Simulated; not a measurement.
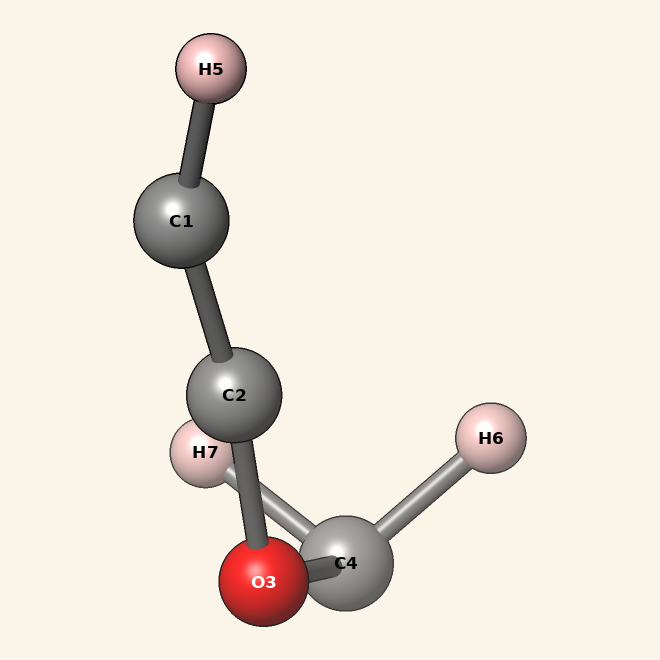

C4 lies behind O3. The molecule seen a little off the O3–C4 bond, O3 in front. Depth is shown by fading: the farther an atom, the more it takes the colour of the background. Charge −1, singlet. Computed geometry: PBE-D4/def2-SVPD optimisation. No frequency run is at hand to confirm it as a minimum.

**What is the torsion angle C2–O3–C4–H6? The sign is positive where the front bond must turn clockwise to cover the back bond.**

48°, synclinal (gauche).

A run of the calculation behind this (7 atoms in its input) took 26 s (wall time) on 2 threads of Arm Neoverse V1. The host was shared, and the program was a development build.
